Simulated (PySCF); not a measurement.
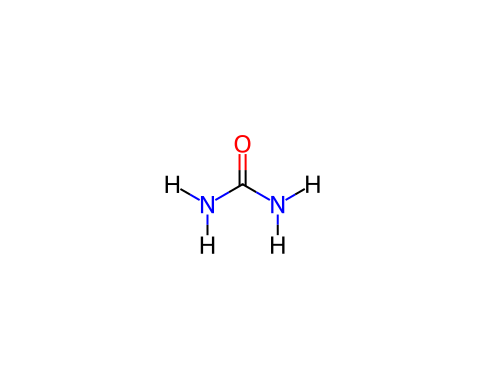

The picture comes from a calculation with PySCF.

2D structure.

Transcribe the drawing into SMILES.

Answer. NC(N)=O

Give the formula, hydrogens included.

Answer. CH4N2O.

An optimisation with PBE0-D3(BJ)/def2-SVP gave a structure of which point group?

Answer. C2.

The PBE0-D3(BJ)/def2-SVP geometry optimisation behind this (8 atoms in its input) took 41 s (wall time) on one thread of Arm Neoverse N1, with a peak memory of 0.31 GiB. The host was shared with other jobs, which can slow a run.
